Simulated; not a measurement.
# Geometry relaxation, with input and output: Si8ClO16 (part 1 of 3)

- system: Si8ClO16 (slab, 25 atoms in the cell)
- method: DFT PBE-D3(BJ), scalar-relativistic, plane waves, PAW, PAW set soft_1, spin-polarised

The structure derives from an entry of the Crystallography Open Database. The input holds or restrains some coordinates. It belongs to a series of runs on one base structure; here: end point B relaxed. Figures and captions count atoms from 1; the log counts them from 0 in places.

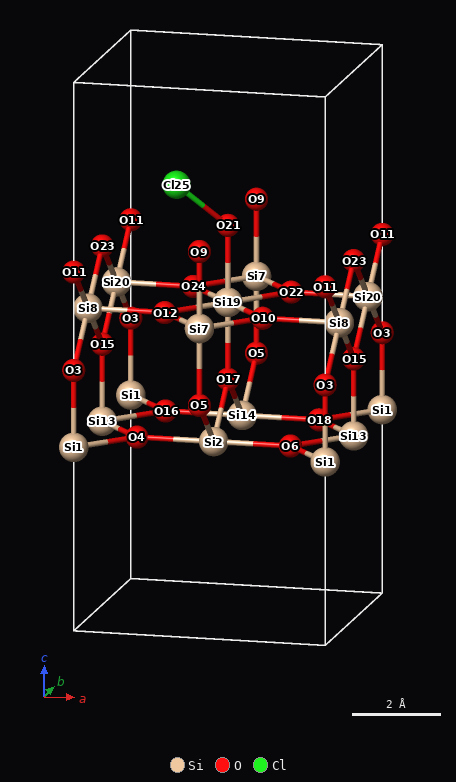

Fig. 1: The structure as given in the input (ball-and-stick view of the cell of the calculation, with the vacuum cut short, seen slightly off an axis; atoms are numbered from 1 in the order of the input).

**Input**
```yaml
crystal:
  lattice:
    - [5.916928, 0.0, 0.0]
    - [0.0, 5.3368, 0.0]
    - [0.0, 0.0, 17.764311]
  atoms:
    - { symbol: Si, position: [0.0, 0.0, 0.05629264] }
    - { symbol: Si, position: [0.50000001, 0.25, 0.05629264] }
    - { symbol: O, position: [0.0, 0.0, 0.15794851] }
    - { symbol: O, position: [0.1948, 0.25, 0.05629264] }
    - { symbol: O, position: [0.50000001, 0.0, 0.12117653] }
    - { symbol: O, position: [0.80520002, 0.25, 0.05629264] }
    - { symbol: Si, position: [0.50000001, 0.0, 0.2228324] }
    - { symbol: Si, position: [0.0, 0.25, 0.2228324] }
    - { symbol: O, position: [0.50000001, 0.0, 0.32448827] }
    - { symbol: O, position: [0.69480001, 0.25, 0.2228324] }
    - { symbol: O, position: [0.0, 0.0, 0.28771629] }
    - { symbol: O, position: [0.30520001, 0.25, 0.2228324] }
    - { symbol: Si, position: [0.0, 0.5, 0.05629264] }
    - { symbol: Si, position: [0.50000001, 0.75, 0.05629264] }
    - { symbol: O, position: [0.0, 0.5, 0.15794851] }
    - { symbol: O, position: [0.1948, 0.75, 0.05629264] }
    - { symbol: O, position: [0.50000001, 0.5, 0.12117653] }
    - { symbol: O, position: [0.80520002, 0.75, 0.05629264] }
    - { symbol: Si, position: [0.50000001, 0.5, 0.2228324] }
    - { symbol: Si, position: [0.0, 0.75, 0.2228324] }
    - { symbol: O, position: [0.50000001, 0.5, 0.32448827] }
    - { symbol: O, position: [0.69480001, 0.75, 0.2228324] }
    - { symbol: O, position: [0.0, 0.5, 0.28771629] }
    - { symbol: O, position: [0.30520001, 0.75, 0.2228324] }
    - { symbol: Cl, position: [0.33333334, 0.33333333, 0.38641018], spin: 1.0 }
magnetization:
  spin_polarized: true
basis:
  ecutwfc: 420.0
kpoints:
  mp_grid: { grid: [2, 2, 1] }
hamiltonian:
  xc: pbe
  dispersion: d3bj
  pseudopotentials: { kind: paw, paw: { folder: soft_1 } }
scf:
  occupations: { method: gaussian, width: 0.05 }
  lower_state_search: "off"
relax:
  f_tol: 0.03
  max_steps: 60
  adjacent_minimum: "off"
  constraints: [{ sites: [0, 1, 3, 5, 12, 13, 15, 17] }]
```

Launch command:
```bash
dft run input.yaml --threads 2 --pin off --max-ram 5120MiB --backend cpu --events-out ev --progress --plain --runs-dir out
```

**Log**
```
Engine: dft, aarch64-unknown-linux-gnu
Pseudopotentials: kind: paw
Pseudopotential: Si, paw, valence charge 4, recommended cutoff 420 eV (normal), [file]
Pseudopotential: O, paw, valence charge 6, recommended cutoff 420 eV (normal), [file]
Pseudopotential: Cl, paw, valence charge 7, recommended cutoff 420 eV (normal), [file]
Functional definition: PBE
  parameter kappa = 0.804
  parameter beta = 0.06672455060314922
  exchange = pbe_x(kappa = kappa, mu = beta*pi^2/3)
  correlation = pbe_c(beta = beta)
Crystal: 25 atoms, lattice volume = 560.952 Å³
Basis set: ecut = 420 eV, 10957 PW (Γ), exchange–correlation on 80×72×240 points (8 copies of the dense FFT grid, shifted against one another)
Bands: 93, of which v1, the nominal top of the filled ones, is band 68 counted from 1 (67 counted from 0)
Symmetry: 1 space group operations
Space group: P1 (ITA 1), of the structure as read, at distance tolerance 8.2e-5 Å
Magnetic group: BNS 1.1 (UNI 1), of the structure as read, at distance tolerance 8.2e-5 Å
k-points: 4
Non-local potential: Si, projectors of the file, l = 0: 2, l = 1: 2, l = 2: 1
Non-local potential: O, projectors of the file, l = 0: 2, l = 1: 2, l = 2: 1
Non-local potential: Cl, projectors of the file, l = 0: 2, l = 1: 2, l = 2: 1
PAW form: soft (Blöchl's): semilocal exchange-correlation on the pseudo side does not see the compensation charge
PAW one-centre angular grid: Si, 110 points (default); XC on 64 Gauss nodes
PAW one-centre angular grid: O, 110 points (default); XC on 64 Gauss nodes
PAW one-centre angular grid: Cl, 110 points (default); XC on 64 Gauss nodes
Initial density: superposition of atomic densities (neutral atoms: chi_scale 0, normalization atom)
Starting moments: Σ|m| = 1 μB on 1 of 25 sites
Initial wavefunctions: pseudopotential atomic-orbital guess
Functional: x = pbe(κ = 0.804, μ = 0.2195149727645171), c = pbe(β = 0.06672455060314922)
SCF iter   1: F=—  HF=-15277.985580 eV  |F-HF|=—  |Δ(HF+E_count)|=         —  Δρ=6.13e-2 (↑6.13e-2 ↓5.96e-2)  dr2=1.09e2  dr2_m=1.73e-1  M=0.977 μB ∫|m|=1.011 μB  β_m=0.30  ethr=3.10e-3  ⟨swp⟩=8.2  Hψ=4144  notcnv=0  defer=63
preconditioner: auto → Resta (q_TF=auto, 2.152 Å⁻¹)  ε∞=2.1  [insulator: Δε(μ)=0.126 eV  Ē_g=17.556 eV  σ=0.050 eV  W_gap=0.92  n_scr=94 (ndim 8)  ℏωp=18.2 eV  f_vac=0.534  D(μ)=2.90/eV (n_scr^D=4)  ε∞_Penn≈2.1  vacuum switching on, ρ_ref=2.2e-2 e/Å³]
spin=Collinear: Resta preconditioning applied to the charge; magnetization (m = ρ↑ − ρ↓) channel mixes plain (no charge-response kernel on spin).
SCF iter   2: F=—  HF=-15261.133492 eV  |F-HF|=—  |Δ(HF+E_count)|=    1.69e1  Δρ=5.53e-2 (↑5.53e-2 ↓5.10e-2)  dr2=2.07e2  dr2_m=1.62e-1  M=0.151 μB ∫|m|=0.527 μB  β_m=0.30  ethr=3.10e-3  ⟨swp⟩=5.0  Hψ=1868  notcnv=0  defer=159
preconditioner: auto → LDOS  [metal: Δε(μ)=0.072 eV  Ē_g=15.580 eV  σ=0.050 eV  W_gap=0.50  n_scr=94 (ndim 8)  ℏωp=18.2 eV  f_vac=0.538  D(μ)=20.65/eV (n_scr^D=158)]
spin=Collinear: LDOS preconditioning applied to the charge; magnetization (m = ρ↑ − ρ↓) channel mixes plain (no charge-response kernel on spin).
SCF iter   3: F=—  HF=-15257.218877 eV  |F-HF|=—  |Δ(HF+E_count)|=    3.91e0  Δρ=2.65e-2 (↑2.65e-2 ↓2.50e-2)  dr2=2.25e1  dr2_m=2.96e-2  M=0.716 μB ∫|m|=0.741 μB  β_m=0.30  ethr=3.10e-3  ⟨swp⟩=3.4  Hψ=1410  notcnv=0  defer=158
SCF iter   4: F=—  HF=-15253.386129 eV  |F-HF|=—  |Δ(HF+E_count)|=    3.83e0  Δρ=1.96e-2 (↑1.85e-2 ↓1.96e-2)  dr2=1.12e1  dr2_m=6.52e-2  M=0.871 μB ∫|m|=0.896 μB  β_m=0.30  ethr=3.10e-3  ⟨swp⟩=3.2  Hψ=1493  notcnv=0  defer=153
SCF iter   5: F=—  HF=-15253.235879 eV  |F-HF|=—  |Δ(HF+E_count)|=   1.50e-1  Δρ=1.10e-2 (↑1.10e-2 ↓9.33e-3)  dr2=3.67e0  dr2_m=2.64e-2  M=0.664 μB ∫|m|=0.693 μB  β_m=0.30  ethr=3.10e-3  ⟨swp⟩=2.0  Hψ=746  notcnv=0  defer=150
SCF iter   6: F=—  HF=-15253.133264 eV  |F-HF|=—  |Δ(HF+E_count)|=   1.03e-1  Δρ=1.52e-2 (↑1.33e-2 ↓1.52e-2)  dr2=1.09e1  dr2_m=4.53e-2  M=0.462 μB ∫|m|=0.517 μB  β_m=0.30  ethr=2.72e-3  ⟨swp⟩=2.2  Hψ=813  notcnv=0  defer=153
SCF iter   7: F=—  HF=-15252.958396 eV  |F-HF|=—  |Δ(HF+E_count)|=   1.75e-1  Δρ=1.02e-2 (↑1.02e-2 ↓8.29e-3)  dr2=1.89e0  dr2_m=6.71e-2  M=0.722 μB ∫|m|=0.756 μB  β_m=0.30  ethr=2.72e-3  ⟨swp⟩=2.0  Hψ=700  notcnv=0  defer=152
SCF iter   8: F=—  HF=-15252.926680 eV  |F-HF|=—  |Δ(HF+E_count)|=   3.17e-2  Δρ=8.64e-3 (↑6.11e-3 ↓8.64e-3)  dr2=4.75e-1  dr2_m=1.84e-1  M=0.988 μB ∫|m|=1.009 μB  β_m=0.30  ethr=1.40e-3  ⟨swp⟩=1.5  Hψ=761  notcnv=0  defer=152
SCF iter   9: F=—  HF=-15252.989357 eV  |F-HF|=—  |Δ(HF+E_count)|=   6.27e-2  Δρ=1.06e-2 (↑6.40e-3 ↓1.06e-2)  dr2=1.73e-1  dr2_m=3.58e-1  M=1.476 μB ∫|m|=1.487 μB  β_m=0.30  ethr=3.52e-4  ⟨swp⟩=2.0  Hψ=842  notcnv=0  defer=152
Mixer restart at iter 9: flushing history
spin-set hold released at iteration 9 (site moments contracting): the magnetisation degrees of freedom join the quasi-Newton model from the next iteration; the mixer history was flushed
SCF iter  10: F=—  HF=-15253.092006 eV  |F-HF|=—  |Δ(HF+E_count)|=   1.03e-1  Δρ=1.24e-2 (↑8.85e-3 ↓1.24e-2)  dr2=2.89e-1  dr2_m=5.33e-1  M=2.080 μB ∫|m|=2.088 μB  β_m=0.65  ethr=1.28e-4  ⟨swp⟩=2.0  Hψ=987  notcnv=0  defer=152
SCF iter  11: F=—  HF=-15253.312880 eV  |F-HF|=—  |Δ(HF+E_count)|=   2.21e-1  Δρ=1.58e-2 (↑6.83e-3 ↓1.58e-2)  dr2=1.32e0  dr2_m=5.53e-1  M=2.493 μB ∫|m|=2.512 μB  β_m=0.82  ethr=1.28e-4  ⟨swp⟩=2.4  Hψ=1169  notcnv=0  defer=152
SCF iter  12: F=—  HF=-15253.400983 eV  |F-HF|=—  |Δ(HF+E_count)|=   8.81e-2  Δρ=1.29e-2 (↑3.82e-3 ↓1.29e-2)  dr2=1.53e0  dr2_m=2.62e-1  M=2.571 μB ∫|m|=2.607 μB  β_m=0.91  ethr=1.28e-4  ⟨swp⟩=2.0  Hψ=1236  notcnv=0  defer=154
SCF iter  13: F=—  HF=-15253.338413 eV  |F-HF|=—  |Δ(HF+E_count)|=   6.26e-2  Δρ=8.04e-3 (↑3.97e-3 ↓8.04e-3)  dr2=8.48e-1  dr2_m=1.04e-1  M=2.587 μB ∫|m|=2.633 μB  β_m=0.96  ethr=1.28e-4  ⟨swp⟩=2.0  Hψ=942  notcnv=0  defer=154
SCF iter  14: F=—  HF=-15253.316014 eV  |F-HF|=—  |Δ(HF+E_count)|=   2.24e-2  Δρ=5.86e-3 (↑4.47e-3 ↓5.86e-3)  dr2=4.31e-1  dr2_m=7.21e-2  M=2.506 μB ∫|m|=2.555 μB  β_m=0.98  ethr=1.28e-4  ⟨swp⟩=1.9  Hψ=639  notcnv=0  defer=154
SCF iter  15: F=—  HF=-15253.315372 eV  |F-HF|=—  |Δ(HF+E_count)|=   6.42e-4  Δρ=5.73e-3 (↑5.73e-3 ↓4.56e-3)  dr2=2.52e-1  dr2_m=9.75e-2  M=2.424 μB ∫|m|=2.480 μB  β_m=0.84  ethr=1.28e-4  ⟨swp⟩=2.1  Hψ=857  notcnv=0  defer=154
SCF iter  16: F=—  HF=-15253.340004 eV  |F-HF|=—  |Δ(HF+E_count)|=   2.46e-2  Δρ=5.85e-3 (↑3.51e-3 ↓5.85e-3)  dr2=1.44e-1  dr2_m=8.83e-2  M=2.498 μB ∫|m|=2.564 μB  β_m=0.44  ethr=1.28e-4  ⟨swp⟩=2.1  Hψ=1062  notcnv=0  defer=152
SCF iter  17: F=—  HF=-15253.348898 eV  |F-HF|=—  |Δ(HF+E_count)|=   8.89e-3  Δρ=3.14e-3 (↑1.93e-3 ↓3.14e-3)  dr2=2.92e-2  dr2_m=2.99e-2  M=2.554 μB ∫|m|=2.623 μB  β_m=0.97  ethr=1.07e-4  ⟨swp⟩=2.0  Hψ=903  notcnv=0  defer=152
SCF iter  18: F=—  HF=-15253.383834 eV  |F-HF|=—  |Δ(HF+E_count)|=   3.49e-2  Δρ=4.34e-3 (↑2.19e-3 ↓4.34e-3)  dr2=4.06e-1  dr2_m=2.60e-2  M=2.944 μB ∫|m|=3.025 μB  β_m=0.99  ethr=2.17e-5  ⟨swp⟩=2.9  Hψ=1169  notcnv=0  defer=152  recentre
SCF iter  19: F=—  HF=-15253.384506 eV  |F-HF|=—  |Δ(HF+E_count)|=   6.72e-4  Δρ=5.42e-3 (↑1.24e-3 ↓5.42e-3)  dr2=3.92e-1  dr2_m=3.32e-2  M=2.909 μB ∫|m|=2.991 μB  β_m=0.99  ethr=2.17e-5  ⟨swp⟩=2.1  Hψ=1102  notcnv=0  defer=152
SCF iter  20: F=—  HF=-15253.372070 eV  |F-HF|=—  |Δ(HF+E_count)|=   1.24e-2  Δρ=4.58e-3 (↑1.87e-3 ↓4.58e-3)  dr2=3.21e-1  dr2_m=1.46e-2  M=2.841 μB ∫|m|=2.930 μB  β_m=1.00  ethr=2.17e-5  ⟨swp⟩=2.0  Hψ=1249  notcnv=0  defer=152
SCF iter  21: F=—  HF=-15253.367666 eV  |F-HF|=—  |Δ(HF+E_count)|=   4.40e-3  Δρ=2.56e-3 (↑9.21e-4 ↓2.56e-3)  dr2=6.97e-2  dr2_m=7.01e-3  M=2.634 μB ∫|m|=2.718 μB  β_m=0.99  ethr=2.17e-5  ⟨swp⟩=2.8  Hψ=1187  notcnv=0  defer=152
SCF iter  22: F=—  HF=-15253.368373 eV  |F-HF|=—  |Δ(HF+E_count)|=   7.07e-4  Δρ=1.34e-3 (↑6.55e-4 ↓1.34e-3)  dr2=2.21e-2  dr2_m=3.14e-3  M=2.685 μB ∫|m|=2.764 μB  β_m=0.99  ethr=2.17e-5  ⟨swp⟩=2.1  Hψ=848  notcnv=0  defer=152
SCF iter  23: F=—  HF=-15253.372266 eV  |F-HF|=—  |Δ(HF+E_count)|=   3.89e-3  Δρ=1.81e-3 (↑1.03e-3 ↓1.81e-3)  dr2=9.07e-2  dr2_m=5.44e-3  M=2.828 μB ∫|m|=2.906 μB  β_m=0.99  ethr=1.64e-5  ⟨swp⟩=2.0  Hψ=725  notcnv=0  defer=152
SCF iter  24: F=—  HF=-15253.372630 eV  |F-HF|=—  |Δ(HF+E_count)|=   3.64e-4  Δρ=1.71e-3 (↑1.08e-3 ↓1.71e-3)  dr2=1.13e-1  dr2_m=4.28e-3  M=2.859 μB ∫|m|=2.938 μB  β_m=1.00  ethr=1.64e-5  ⟨swp⟩=1.0  Hψ=592  notcnv=0  defer=152
SCF iter  25: F=—  HF=-15253.370496 eV  |F-HF|=—  |Δ(HF+E_count)|=   2.13e-3  Δρ=1.09e-3 (↑7.79e-4 ↓1.09e-3)  dr2=5.83e-2  dr2_m=1.17e-3  M=2.804 μB ∫|m|=2.888 μB  β_m=1.00  ethr=1.64e-5  ⟨swp⟩=1.9  Hψ=772  notcnv=0  defer=152
[...]
  greatest PAW one-centre occupation: 0.919 electrons in one spin orbital (limit 2), on the Cl atom at site 24 (counted from 0), in its partial waves of l = 0
relax step   1: F+E_penalty+E_count = -15253.37004192 eV  Δ(F+E_penalty+E_count) = +0.000e0 eV  max|allowed force component| = 4.660e0 eV/Å  Δτ_max = 0.0000 Å  (48 SCF iters, dr2 threshold 2.25e-5 eV, accepted)
Initial density: handed on by an earlier stage of this run
Starting moments: Σ|m| = 1 μB on 1 of 25 sites; this step starts from the density that it was given
Initial wavefunctions: those handed on with the density
preconditioner: auto → LDOS  [metal: Δε(μ)=0.029 eV  Ē_g=15.240 eV  σ=0.050 eV  W_gap=0.30  n_scr=94 (ndim 8)  ℏωp=18.2 eV  f_vac=0.546  D(μ)=11.56/eV (n_scr^D=74)]
spin=Collinear: LDOS preconditioning applied to the charge; magnetization (m = ρ↑ − ρ↓) channel mixes plain (no charge-response kernel on spin).
relax step   2: F+E_penalty+E_count = -15254.16394472 eV  Δ(F+E_penalty+E_count) = -7.939e-1 eV  max|allowed force component| = 3.610e0 eV/Å  Δτ_max = 0.1664 Å  (16 SCF iters, dr2 threshold 1.00e-4 eV, accepted)
preconditioner: auto → LDOS  [metal: Δε(μ)=0.044 eV  Ē_g=15.274 eV  σ=0.050 eV  W_gap=0.46  n_scr=94 (ndim 8)  ℏωp=18.2 eV  f_vac=0.545  D(μ)=8.88/eV (n_scr^D=48)]
spin=Collinear: LDOS preconditioning applied to the charge; magnetization (m = ρ↑ − ρ↓) channel mixes plain (no charge-response kernel on spin).
  greatest PAW one-centre occupation: 0.916 electrons in one spin orbital (limit 2), on the Cl atom at site 24 (counted from 0), in its partial waves of l = 0
relax step   3: F+E_penalty+E_count = -15255.03212663 eV  Δ(F+E_penalty+E_count) = -8.682e-1 eV  max|allowed force component| = 9.501e-1 eV/Å  Δτ_max = 0.1825 Å  (18 SCF iters, dr2 threshold 1.00e-4 eV, accepted)
preconditioner: auto → Resta (q_TF=auto, 2.152 Å⁻¹)  ε∞=2.4  [insulator: Δε(μ)=0.056 eV  Ē_g=15.154 eV  σ=0.050 eV  W_gap=0.57  n_scr=94 (ndim 8)  ℏωp=18.2 eV  f_vac=0.542  D(μ)=7.80/eV (n_scr^D=40)  ε∞_Penn≈2.4  vacuum switching on, ρ_ref=1.7e-2 e/Å³]
spin=Collinear: Resta preconditioning applied to the charge; magnetization (m = ρ↑ − ρ↓) channel mixes plain (no charge-response kernel on spin).
preconditioner: auto → LDOS  [metal: Δε(μ)=0.013 eV  Ē_g=15.165 eV  σ=0.050 eV  W_gap=0.15  n_scr=94 (ndim 8)  ℏωp=18.2 eV  f_vac=0.542  D(μ)=11.52/eV (n_scr^D=74)]
spin=Collinear: LDOS preconditioning applied to the charge; magnetization (m = ρ↑ − ρ↓) channel mixes plain (no charge-response kernel on spin).
```

Run time: the PBE-D3(BJ) relaxation behind this (25 atoms in its input) took 4.1 min on 2 threads of Arm Neoverse V2, with a peak memory of 1.1 GiB. The host was shared with other jobs. The program was a development build.
